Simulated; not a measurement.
**SiSnGe2: under pressure**

Aim: for SiSnGe2, follow cell and modes under pressure.

Computed with an electronic-structure code (DFT PBEsol, scalar-relativistic, plane waves, PAW, unless a step's input says otherwise).

1 further run of the same task is left out (set aside as unsound or not needed).

## Step 1: Starting point

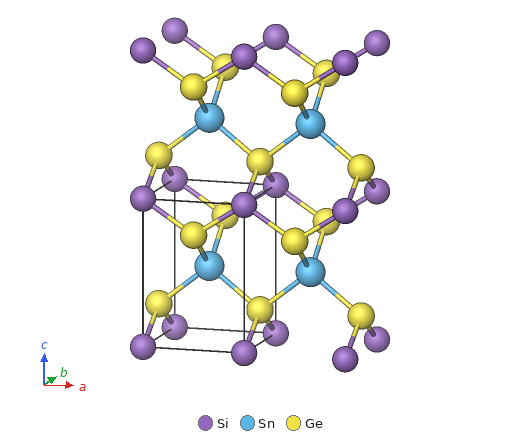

The starting structure, seen slightly off an axis (silicon purple, tin blue, germanium yellow). 2×1×2 cells are drawn. Atoms on the faces are drawn again on the opposite ones.

Structure file:

```
Si Sn Ge
1.0
     4.10512    0.00000    0.00000
     0.00000    4.10512    0.00000
     0.00000    0.00000    5.85378
Si Sn Ge
1 1 2
Direct
  0.00000 0.00000 0.00000
  0.50000 0.50000 0.50000
  0.50000 0.00000 0.77470
  0.00000 0.50000 0.22530
```

The cell was made up by rule, so the compound may not exist in this form.

It is the result of an earlier relaxation at this level (volume 24.66 Å³/atom; gap on the mesh: none (metal)).

The cell was built by a swap of Si by Sn on half of its sites in SiGe; it need not be the stable form of this composition.

## Step 2: The cell under 5 GPa

At a set pressure the run lowers the enthalpy E + PV, so the energy alone may rise along the way.

The input, input.yaml:

```yaml
crystal:
  lattice:
    - [4.1051233053, 0.0, 0.0]
    - [0.0, 4.1051233053, 0.0]
    - [0.0, 0.0, 5.8537821504]
  atoms:
    - { symbol: Si, position: [0.0, 0.0, 0.0] }
    - { symbol: Sn, position: [0.5, 0.5, 0.5] }
    - { symbol: Ge, position: [0.5, 0.0, 0.774701012] }
    - { symbol: Ge, position: [0.0, 0.5, 0.225298988] }
basis:
  ecutwfc: 420
kpoints:
  mp_grid: { grid: [10, 10, 8] }
hamiltonian:
  xc: pbesol
scf:
  occupations: { method: fermi_dirac, width: 0.15 }
output:
  forces: true
  stress: true
  eigenvalues: true
relax:
  adjacent_minimum: "off"
  f_tol: 0.001
  max_steps: 60
  cell: { stress_tol: 0.02, p_target: 5.0 }
```

Launch:

```sh
> dft run input.yaml --threads 2 --pin off --max-ram 6144MiB --backend cpu --events-out ev --progress --plain --runs-dir out
```

The log of the run:

```text
Warning: RAYON_NUM_THREADS=2 ignored (pool sized by the plan → 2); use --threads N
band count auto-derived: 29 (N_el = 46.0; filled up to band 23; 28 by the electrons, moments and atoms)
Engine: dft, x86_64-unknown-linux-gnu
Pseudopotentials: kind: paw
Pseudopotential: Si, paw, valence charge 4, recommended cutoff 420 eV (normal), Si.paw
Pseudopotential: Sn, paw, valence charge 14, recommended cutoff 420 eV (normal), Sn.paw
Pseudopotential: Ge, paw, valence charge 14, recommended cutoff 420 eV (normal), Ge.paw
Functional definition: PBEsol
  exchange = pbesol_x
  correlation = pbesol_c
Crystal: 4 atoms, lattice volume = 98.648 Å³
Basis set: ecut = 420 eV, 1923 PW (Γ), exchange–correlation on 60×60×80 points (8 copies of the dense FFT grid, shifted against one another)
Bands: 29, of which v1, the nominal top of the filled ones, is band 23 counted from 1 (22 counted from 0)
Symmetry: 8 space group operations
Space group: P-4m2 (ITA 115), of the structure as read, at distance tolerance 4.6e-5 Å
k-points: 105 of 800 (time reversal used)
Non-local potential: Si, projectors of the file, l = 0: 2, l = 1: 2, l = 2: 2
Non-local potential: Sn, projectors of the file, l = 0: 2, l = 1: 2, l = 2: 2, l = 3: 2
Non-local potential: Ge, projectors of the file, l = 0: 2, l = 1: 2, l = 2: 3, l = 3: 1
PAW form: soft (Blöchl's): semilocal exchange-correlation on the pseudo side does not see the compensation charge
PAW frozen core: Si, regenerated for the run's functional, and the local potential with it (the file was generated under x = pbe(κ = 0.804, μ = 0.2195149727645171), c = pbe(β = 0.06672455060314922))
PAW frozen core: Sn, regenerated for the run's functional, and the local potential with it (the file was generated under x = pbe(κ = 0.804, μ = 0.2195149727645171), c = pbe(β = 0.06672455060314922))
PAW frozen core: Ge, regenerated for the run's functional, and the local potential with it (the file was generated under x = pbe(κ = 0.804, μ = 0.2195149727645171), c = pbe(β = 0.06672455060314922))
PAW one-centre angular grid: Si, 110 points (default); XC on 64 Gauss nodes
PAW one-centre angular grid: Sn, 590 points (default); XC on 64 Gauss nodes
PAW one-centre angular grid: Ge, 590 points (default); XC on 64 Gauss nodes
Initial density: superposition of atomic densities (neutral atoms: chi_scale 0, normalization atom), corrected by the library's trained network
Initial wavefunctions: pseudopotential atomic-orbital guess
Functional: x = pbesol(κ = 0.804, μ = 0.12345679012345678), c = pbesol(β = 0.046)
SCF iter   1: F=—  HF=-15077.990293 eV  |F-HF|=—  |Δ(HF+E_count)|=         —  Δρ=3.44e-3  dr2=2.64e-2  ethr=1.77e-3  ⟨swp⟩=6.3  Hψ=13728  notcnv=0
preconditioner: auto → Kerker (q_TF=auto, 2.403 Å⁻¹)  [metal: Δε(μ)=0.049 eV  Ē_g=20.263 eV  σ=0.150 eV  W_gap=0.08  n_scr=20 (ndim 8)  ℏωp=25.4 eV  f_vac=0.031  D(μ)=0.24/eV (n_scr^D=0)]
SCF iter   2: F=—  HF=-15077.983828 eV  |F-HF|=—  |Δ(HF+E_count)|=   6.47e-3  Δρ=2.23e-3  dr2=1.14e-2  ethr=5.74e-5  ⟨swp⟩=1.0  Hψ=3886  notcnv=0
SCF iter   3: F=—  HF=-15077.981507 eV  |F-HF|=—  |Δ(HF+E_count)|=   2.32e-3  Δρ=1.09e-3  dr2=8.26e-4  ethr=2.47e-5  ⟨swp⟩=2.0  Hψ=5454  notcnv=0
SCF iter   4: F=—  HF=-15077.980976 eV  |F-HF|=—  |Δ(HF+E_count)|=   5.31e-4  Δρ=5.15e-4  dr2=3.94e-4  ethr=1.80e-6  ⟨swp⟩=3.0  Hψ=5469  notcnv=0
SCF iter   5: F=—  HF=-15077.980996 eV  |F-HF|=—  |Δ(HF+E_count)|=   2.04e-5  Δρ=2.08e-4  dr2=5.67e-5  ethr=8.57e-7  ⟨swp⟩=2.0  Hψ=5462  notcnv=0
SCF iter   6: F=—  HF=-15077.981010 eV  |F-HF|=—  |Δ(HF+E_count)|=   1.34e-5  Δρ=1.28e-4  dr2=1.35e-5  ethr=1.23e-7  ⟨swp⟩=2.1  Hψ=4403  notcnv=0
SCF iter   7: F=—  HF=-15077.981006 eV  |F-HF|=—  |Δ(HF+E_count)|=   3.63e-6  Δρ=4.51e-5  dr2=2.70e-6  ethr=2.94e-8  ⟨swp⟩=2.0  Hψ=5449  notcnv=0
SCF iter   8: F=—  HF=-15077.981006 eV  |F-HF|=—  |Δ(HF+E_count)|=   1.83e-7  Δρ=8.96e-6  dr2=1.97e-7  ethr=5.87e-9  ⟨swp⟩=2.1  Hψ=4552  notcnv=0
SCF iter   9: F=-15077.981006 eV  HF=-15077.981006 eV  |F-HF|=2.68e-8  |Δ(HF+E_count)|=   3.41e-8  Δρ=5.91e-6  dr2=4.20e-8  ethr=2.17e-10  ⟨swp⟩=5.8  Hψ=11038  notcnv=0
SCF 1 converged in 9 iterations: F = -15077.981006 eV  dr2 = 4.20e-8
relax step   1: F+E_penalty+E_count = -15077.98100572 eV  Δ(F+E_penalty+E_count) = +0.000e0 eV  max|allowed force component| = 2.753e-4 eV/Å  Δτ_max = 0.0000 Å  P = -0.002 GPa  Ω = 98.648 Å³  (9 SCF iters, dr2 threshold 1.00e-7 eV, accepted)
Crystal: 4 atoms, lattice volume = 90.468 Å³
Basis set: ecut = 420 eV, 1787 PW (Γ), exchange–correlation on 60×60×80 points (8 copies of the dense FFT grid, shifted against one another)
Initial density: handed on by an earlier stage of this run
Initial wavefunctions: those handed on with the density
iter 1 solved again at ethr=4.17e-5 eV; its pass at ethr=3.10e-3 eV (dr2=1.92e-2 eV) is discarded
SCF iter   1: F=—  HF=-15077.807927 eV  |F-HF|=—  |Δ(HF+E_count)|=         —  Δρ=4.21e-3  dr2=1.95e-2  ethr=4.17e-5  ⟨swp⟩=1.3  Hψ=16077  notcnv=0
preconditioner: auto → Kerker (q_TF=auto, 2.437 Å⁻¹)  [metal: Δε(μ)=0.252 eV  Ē_g=20.621 eV  σ=0.150 eV  W_gap=0.36  n_scr=20 (ndim 8)  ℏωp=26.5 eV  f_vac=0.003  D(μ)=0.19/eV (n_scr^D=0)]
SCF iter   2: F=—  HF=-15077.806126 eV  |F-HF|=—  |Δ(HF+E_count)|=   1.80e-3  Δρ=2.77e-3  dr2=9.65e-3  ethr=4.17e-5  ⟨swp⟩=1.0  Hψ=3045  notcnv=0
SCF iter   3: F=—  HF=-15077.804510 eV  |F-HF|=—  |Δ(HF+E_count)|=   1.62e-3  Δρ=5.79e-4  dr2=3.96e-4  ethr=2.10e-5  ⟨swp⟩=2.0  Hψ=3681  notcnv=0
SCF iter   4: F=—  HF=-15077.804668 eV  |F-HF|=—  |Δ(HF+E_count)|=   1.57e-4  Δρ=2.81e-4  dr2=8.41e-5  ethr=8.61e-7  ⟨swp⟩=2.0  Hψ=5464  notcnv=0
SCF iter   5: F=—  HF=-15077.804673 eV  |F-HF|=—  |Δ(HF+E_count)|=   4.85e-6  Δρ=9.08e-5  dr2=1.07e-5  ethr=1.83e-7  ⟨swp⟩=2.0  Hψ=5466  notcnv=0
SCF iter   6: F=—  HF=-15077.804676 eV  |F-HF|=—  |Δ(HF+E_count)|=   2.83e-6  Δρ=2.95e-5  dr2=6.45e-7  ethr=2.32e-8  ⟨swp⟩=2.0  Hψ=5483  notcnv=0
SCF iter   7: F=-15077.804676 eV  HF=-15077.804676 eV  |F-HF|=2.19e-8  |Δ(HF+E_count)|=   3.19e-7  Δρ=8.38e-6  dr2=1.18e-7  ethr=8.70e-10  ⟨swp⟩=6.6  Hψ=12125  notcnv=0
SCF 2 converged in 7 iterations: F = -15077.804676 eV  dr2 = 1.18e-7
relax step   2: F+E_penalty+E_count = -15077.80467585 eV  Δ(F+E_penalty+E_count) = +1.763e-1 eV  max|allowed force component| = 5.393e-1 eV/Å  Δτ_max = 0.0290 Å  P = +6.976 GPa  Ω = 90.468 Å³  energy of the carried Pulay correction = +1.457e-3 eV  (7 SCF iters, dr2 threshold 4.00e-7 eV, accepted)
Crystal: 4 atoms, lattice volume = 92.358 Å³
Basis set: ecut = 420 eV, 1843 PW (Γ), exchange–correlation on 60×60×80 points (8 copies of the dense FFT grid, shifted against one another)
iter 1 solved again at ethr=6.62e-6 eV; its pass at ethr=3.10e-3 eV (dr2=3.05e-3 eV) is discarded
SCF iter   1: F=—  HF=-15077.891855 eV  |F-HF|=—  |Δ(HF+E_count)|=         —  Δρ=2.54e-3  dr2=3.04e-3  ethr=6.62e-6  ⟨swp⟩=1.3  Hψ=17006  notcnv=0
preconditioner: auto → Kerker (q_TF=auto, 2.429 Å⁻¹)  [metal: Δε(μ)=0.051 eV  Ē_g=20.508 eV  σ=0.150 eV  W_gap=0.09  n_scr=20 (ndim 8)  ℏωp=26.2 eV  f_vac=0.017  D(μ)=0.24/eV (n_scr^D=0)]
SCF iter   2: F=—  HF=-15077.891743 eV  |F-HF|=—  |Δ(HF+E_count)|=   1.11e-4  Δρ=1.48e-3  dr2=1.31e-3  ethr=6.62e-6  ⟨swp⟩=1.0  Hψ=3045  notcnv=0
SCF iter   3: F=—  HF=-15077.891674 eV  |F-HF|=—  |Δ(HF+E_count)|=   6.94e-5  Δρ=2.27e-4  dr2=6.01e-5  ethr=2.85e-6  ⟨swp⟩=2.1  Hψ=3858  notcnv=0
SCF iter   4: F=—  HF=-15077.891682 eV  |F-HF|=—  |Δ(HF+E_count)|=   8.20e-6  Δρ=8.32e-5  dr2=8.08e-6  ethr=1.31e-7  ⟨swp⟩=2.0  Hψ=5462  notcnv=0
SCF iter   5: F=—  HF=-15077.891683 eV  |F-HF|=—  |Δ(HF+E_count)|=   5.25e-7  Δρ=3.64e-5  dr2=1.76e-6  ethr=1.76e-8  ⟨swp⟩=2.0  Hψ=5463  notcnv=0
SCF iter   6: F=-15077.891683 eV  HF=-15077.891683 eV  |F-HF|=3.14e-8  |Δ(HF+E_count)|=   3.06e-7  Δρ=1.15e-5  dr2=1.35e-7  ethr=8.70e-10  ⟨swp⟩=6.4  Hψ=14020  notcnv=0
SCF 3 converged in 6 iterations: F = -15077.891683 eV  dr2 = 1.35e-7
relax step   3: F+E_penalty+E_count = -15077.89168291 eV  Δ(F+E_penalty+E_count) = -8.701e-2 eV  max|allowed force component| = 8.426e-2 eV/Å  Δτ_max = 0.0413 Å  P = +4.858 GPa  Ω = 92.358 Å³  energy of the carried Pulay correction = +1.109e-3 eV  (6 SCF iters, dr2 threshold 4.00e-7 eV, accepted)
Crystal: 4 atoms, lattice volume = 92.262 Å³
iter 1 solved again at ethr=1.09e-7 eV; its pass at ethr=3.10e-3 eV (dr2=5.00e-5 eV) is discarded
SCF iter   1: F=—  HF=-15077.889279 eV  |F-HF|=—  |Δ(HF+E_count)|=         —  Δρ=3.49e-4  dr2=5.27e-5  ethr=1.09e-7  ⟨swp⟩=2.7  Hψ=14502  notcnv=0
preconditioner: auto → Kerker (q_TF=auto, 2.429 Å⁻¹)  [metal: Δε(μ)=0.051 eV  Ē_g=20.519 eV  σ=0.150 eV  W_gap=0.09  n_scr=20 (ndim 8)  ℏωp=26.2 eV  f_vac=0.013  D(μ)=0.23/eV (n_scr^D=0)]
SCF iter   2: F=—  HF=-15077.889268 eV  |F-HF|=—  |Δ(HF+E_count)|=   1.14e-5  Δρ=1.98e-4  dr2=2.05e-5  ethr=1.09e-7  ⟨swp⟩=1.0  Hψ=3045  notcnv=0
SCF iter   3: F=—  HF=-15077.889266 eV  |F-HF|=—  |Δ(HF+E_count)|=   1.72e-6  Δρ=2.34e-5  dr2=4.69e-7  ethr=4.46e-8  ⟨swp⟩=2.2  Hψ=3704  notcnv=0
SCF iter   4: F=-15077.889266 eV  HF=-15077.889266 eV  |F-HF|=1.46e-7  |Δ(HF+E_count)|=   4.22e-8  Δρ=1.10e-5  dr2=1.10e-7  ethr=8.70e-10  ⟨swp⟩=5.9  Hψ=12908  notcnv=0
SCF 4 converged in 4 iterations: F = -15077.889266 eV  dr2 = 1.10e-7
relax step   4: F+E_penalty+E_count = -15077.88926623 eV  Δ(F+E_penalty+E_count) = +2.417e-3 eV  max|allowed force component| = 9.967e-4 eV/Å  Δτ_max = 0.0060 Å  P = +4.974 GPa  Ω = 92.262 Å³  energy of the carried Pulay correction = +1.126e-3 eV  (4 SCF iters, dr2 threshold 4.00e-7 eV, accepted)
Crystal: 4 atoms, lattice volume = 92.235 Å³
Basis set: ecut = 420 eV, 1835 PW (Γ), exchange–correlation on 60×60×80 points (8 copies of the dense FFT grid, shifted against one another)
iter 1 solved again at ethr=1.23e-9 eV; its pass at ethr=3.10e-3 eV (dr2=5.64e-7 eV) is discarded
SCF iter   1: F=—  HF=-15077.888439 eV  |F-HF|=—  |Δ(HF+E_count)|=         —  Δρ=1.92e-5  dr2=5.14e-7  ethr=1.23e-9  ⟨swp⟩=2.1  Hψ=15144  notcnv=0
preconditioner: auto → Kerker (q_TF=auto, 2.430 Å⁻¹)  [metal: Δε(μ)=0.051 eV  Ē_g=20.519 eV  σ=0.150 eV  W_gap=0.09  n_scr=20 (ndim 8)  ℏωp=26.2 eV  f_vac=0.013  D(μ)=0.23/eV (n_scr^D=0)]
SCF iter   2: F=—  HF=-15077.888431 eV  |F-HF|=—  |Δ(HF+E_count)|=   8.48e-6  Δρ=1.25e-5  dr2=2.78e-7  ethr=1.12e-9  ⟨swp⟩=2.0  Hψ=4095  notcnv=0
SCF iter   3: F=—  HF=-15077.888431 eV  |F-HF|=—  |Δ(HF+E_count)|=   4.76e-9  Δρ=6.85e-6  dr2=8.52e-8  ethr=6.04e-10  ⟨swp⟩=1.0  Hψ=3053  notcnv=0
SCF iter   4: F=—  HF=-15077.888431 eV  |F-HF|=—  |Δ(HF+E_count)|=   6.33e-9  Δρ=2.01e-6  dr2=3.85e-9  ethr=1.85e-10  ⟨swp⟩=2.2  Hψ=5101  notcnv=0
SCF iter   5: F=-15077.888431 eV  HF=-15077.888431 eV  |F-HF|=2.00e-11  |Δ(HF+E_count)|=   2.32e-9  Δρ=4.57e-7  dr2=2.27e-10  ethr=5.08e-12  ⟨swp⟩=4.8  Hψ=9403  notcnv=0
SCF 5 converged in 5 iterations: F = -15077.888431 eV  dr2 = 2.27e-10
relax step   5: F+E_penalty+E_count = -15077.88843082 eV  Δ(F+E_penalty+E_count) = +8.354e-4 eV  max|allowed force component| = 7.194e-5 eV/Å  Δτ_max = 0.0001 Å  P = +4.999 GPa  Ω = 92.235 Å³  energy of the carried Pulay correction = +1.131e-3 eV  (5 SCF iters, dr2 threshold 2.34e-9 eV, accepted)
Basis set: ecut = 420 eV, 1835 PW (Γ), exchange–correlation on 54×54×80 points (8 copies of the dense FFT grid, shifted against one another)
Initial wavefunctions: pseudopotential atomic-orbital guess (no wavefunctions were taken with the density)
iter 1 solved again at ethr=7.28e-7 eV; its pass at ethr=3.10e-3 eV (dr2=3.35e-4 eV) is discarded
SCF iter   1: F=—  HF=-15077.887290 eV  |F-HF|=—  |Δ(HF+E_count)|=         —  Δρ=4.87e-5  dr2=3.75e-7  ethr=7.28e-7  ⟨swp⟩=2.3  Hψ=20185  notcnv=0
eigensolver tolerance schedule: the retry pair's looser diagonalisation over-reported the residual by 891.30 of it (diagonalisation noise at 0.26 of the residual, at the tolerance the schedule requests for it); recorded, not acted on — ethr = c·dr2/N_el stays at c = 1.0e-1
SCF iter   2: F=—  HF=-15077.887343 eV  |F-HF|=—  |Δ(HF+E_count)|=   5.29e-5  Δρ=3.25e-5  dr2=3.32e-7  ethr=8.16e-10  ⟨swp⟩=2.9  Hψ=5879  notcnv=0
SCF iter   3: F=—  HF=-15077.887343 eV  |F-HF|=—  |Δ(HF+E_count)|=   1.77e-7  Δρ=1.12e-5  dr2=4.75e-8  ethr=7.22e-10  ⟨swp⟩=2.1  Hψ=5476  notcnv=0
SCF iter   4: F=—  HF=-15077.887343 eV  |F-HF|=—  |Δ(HF+E_count)|=   1.07e-8  Δρ=1.81e-6  dr2=2.49e-9  ethr=1.03e-10  ⟨swp⟩=2.1  Hψ=5323  notcnv=0
SCF iter   5: F=—  HF=-15077.887343 eV  |F-HF|=—  |Δ(HF+E_count)|=  1.22e-10  Δρ=4.73e-7  dr2=2.19e-10  ethr=5.42e-12  ⟨swp⟩=2.0  Hψ=5454  notcnv=0
SCF iter   6: F=—  HF=-15077.887343 eV  |F-HF|=—  |Δ(HF+E_count)|=  1.22e-10  Δρ=1.10e-7  dr2=1.76e-11  ethr=1.00e-12  ⟨swp⟩=2.0  Hψ=4150  notcnv=0
SCF iter   7: F=-15077.887343 eV  HF=-15077.887343 eV  |F-HF|=0.00e0  |Δ(HF+E_count)|=  1.82e-12  Δρ=3.23e-8  dr2=1.56e-12  ethr=1.00e-12  ⟨swp⟩=6.0  Hψ=12255  notcnv=0
SCF 6 converged in 7 iterations: F = -15077.887343 eV  dr2 = 1.56e-12
relax step   6: F+E_penalty+E_count = -15077.88734335 eV  Δ(F+E_penalty+E_count) = +1.087e-3 eV  max|allowed force component| = 1.943e-4 eV/Å  Δτ_max = 0.0000 Å  P = +4.998 GPa  Ω = 92.235 Å³  stress off target by 5.51e-3 GPa  SCF on the basis re-selected at this cell (its energy is not comparable with the rows above)  (7 SCF iters)
basis re-selected at this cell: Δ(F+E_penalty+E_count) = +1.087e-3 eV, ΔP = -0.002 GPa vs the last step (what re-selecting the basis moved, of the pressure what is left beyond the Pulay correction that the steps carried, after the strain that the cell walked since its last selection, with what the two solves' SCF thresholds leave and, on support functions, any second-order correction that the steps lacked; it is no measure of the basis error at this ecutwfc). The dense FFT grid was sized anew with the basis: this SCF ran on 27×27×40 points, the steps before it on 30×30×40, so part of this shift can come from that change (see relax.cell in the input reference). This SCF's stress stands 5.51e-3 GPa from its target on what of the cell is left free (relax.cell.stress_tol is 2.00e-2 GPa) and its largest allowed force component is 1.94e-4 eV/Å (relax.f_tol is 1.00e-3 eV/Å): within both
SCF converged after 7 iterations
Free energy (F): -15077.887343 eV
Harris-Foulkes:  -15077.887343 eV  (|F-HF|=0.00e0)
Internal energy: -15077.866062 eV  (E = F + TS)
E sigma→0 (E₀):  -15077.876703 eV
Entropy (-TS):   -0.021281 eV (-5.320 meV/atom)
Fermi energy:    8.828409 eV
--- Per-component energies (eV) ---
  E_band       = -392.776858
  E_kinetic    = 454.878578
  E_local      = -6227.453322  (includes V_loc(G=0)·N_el)
  E_nonlocal   = 837.159822
  E_hartree    = 2903.030445
  E_xc         = -584.984366
  E_vxc        = -274.929324  (∫ρ·V_xc dr)
  E_paw        = -8524.991785  (= ΣΔE_a)
  E_vpaw       = -988.494163  (= ΣTr[D̂ρ^β])
  E_aug_tail   = 0.000637  (compensation charges beyond the density's cutoff)
  E_ewald      = -3937.658345
  E_core_change = 2.152273  (= ΣΔE_core)
  E_smearing   = -0.021281  (= −TS)
  E_closure    = -0.000000  (closes the sum)
  Σ components = -15077.887343   (vs F -15077.887343, Δ=0.00e0)
--- Forces (eV/Å), atoms counted from 1 ---
  atom   1  Si     0.00000000     0.00000000     0.00000000
  atom   2  Sn     0.00000000     0.00000000     0.00000000
  atom   3  Ge    -0.00000000     0.00000000     0.00019429
  atom   4  Ge    -0.00000000     0.00000000    -0.00019429
  max |Σ_I F_I| component: 2.78e-17 eV/Å
--- Stress (GPa, compression-positive) ---
        4.994490       0.000000      -0.000000
        0.000000       4.994490       0.000000
        0.000000       0.000000       5.004073
  P = ⅓ Tr σ = 4.9977 GPa (49.977 kbar)
--- Band table (eV; the first three rows and the last of 105) ---
  k-point 0: bands = ["-15.8861", "-15.8861", "-15.8779", "-15.8691", "-15.8594", "-15.8594", "-15.8505", "-15.8456", "-15.8419", "-15.8342", "-12.7604", "-12.7088", "-12.7088", "-12.6770", "-12.6754", "-3.8263", "-0.2600", "0.5967", "5.4935", "5.4935", "8.3474", "8.8437", "8.8437", "9.1329", "9.2535", "9.9474", "11.1971", "11.1971", "11.4217"]
  k-point 1: bands = ["-15.8862", "-15.8862", "-15.8776", "-15.8694", "-15.8592", "-15.8592", "-15.8504", "-15.8457", "-15.8416", "-15.8345", "-12.7604", "-12.7089", "-12.7089", "-12.6769", "-12.6754", "-3.7638", "-0.8070", "1.2281", "5.5513", "5.5513", "7.7182", "8.5561", "8.5561", "9.0622", "9.4328", "10.5355", "11.2999", "11.5715", "11.5715"]
  k-point 2: bands = ["-15.8864", "-15.8864", "-15.8768", "-15.8704", "-15.8590", "-15.8590", "-15.8499", "-15.8460", "-15.8408", "-15.8354", "-12.7605", "-12.7090", "-12.7090", "-12.6766", "-12.6754", "-3.5785", "-1.5424", "2.2154", "5.7157", "5.7157", "6.6528", "7.9959", "7.9959", "9.0453", "9.7377", "10.8837", "11.6273", "12.3964", "12.3964"]
  k-point 104: bands = ["-15.8883", "-15.8742", "-15.8688", "-15.8658", "-15.8658", "-15.8584", "-15.8428", "-15.8428", "-15.8391", "-15.8391", "-12.7387", "-12.7387", "-12.6947", "-12.6859", "-12.6702", "-0.1693", "-0.1693", "0.3948", "1.1736", "4.6494", "4.7344", "4.7344", "4.7567", "12.8497", "12.8497", "12.8830", "12.8830", "13.1511", "13.2513"]
--- Relaxed structure (5 steps of the walk, 5 accepted, 1 SCFs on fresh bases) ---
  F+E_penalty+E_count = -15077.88734335 eV   max|allowed force component| = 1.943e-4 eV/Å   (the final SCF, on the basis selected at the relaxed cell)
  cell:  # Å, volume = 92.2351 Å³
    - [4.014142467530867, -2.4810663088611644e-33, -5.052340669211961e-18]
    - [-2.4810663088611644e-33, 4.014142467530867, -3.079944383413859e-33]
    - [-7.204485572696251e-18, -4.3919078953306146e-33, 5.724143298213263]
  atoms:
    - { symbol: Si, position: [4.28578380235657e-33, 3.51864572843779e-35, -1.1112837594184365e-19] }
    - { symbol: Sn, position: [0.5, 0.5, 0.49999999999999994] }
    - { symbol: Ge, position: [0.5, -1.9938992461147482e-34, 0.7757635436725858] }
    - { symbol: Ge, position: [4.2053531550655825e-20, 0.5, 0.22423645632741393] }
```

It took 55 s on 2 threads of Intel Xeon Platinum 8488C (Sapphire Rapids), shared host; peak memory 0.58 GiB.

Relaxation path:

| step | E - E(step 1) (eV/cell) | largest force component (eV/Å) | pressure (GPa) | volume (Å³) |
| --- | --- | --- | --- | --- |
| 1 | 0.0000 | 0.0003 | 0.00 | 98.65 |
| 2 | 0.1763 | 0.5393 | 6.98 | 90.47 |
| 3 | 0.0893 | 0.0843 | 4.86 | 92.36 |
| 4 | 0.0917 | 0.0010 | 4.97 | 92.26 |
| 5 | 0.0926 | 0.0001 | 5.00 | 92.24 |
| 6 | 0.0937 | 0.0002 | 5.00 | 92.24 |

Step 1 is the start. Step 6 repeats the geometry before it on a plane-wave basis chosen anew for that cell, so its energy need not be comparable with the rows above.

«Before» is this run's own start.

|  | before | after | change |
| --- | --- | --- | --- |
| a (Å) | 4.105 | 4.014 | -2.2 % |
| b (Å) | 4.105 | 4.014 | -2.2 % |
| c (Å) | 5.854 | 5.724 | -2.2 % |
| volume (Å³/atom) | 24.66 | 23.06 | -6.5 % |
| shortest distance (Å) | 2.440 | 2.382 | -2.4 % |
| space group (0.01 Å) | P-4m2 | P-4m2 | same |

The run keeps the 8 symmetry operations of the start, so it could not have lowered the symmetry.

[end of part 1 of 3]
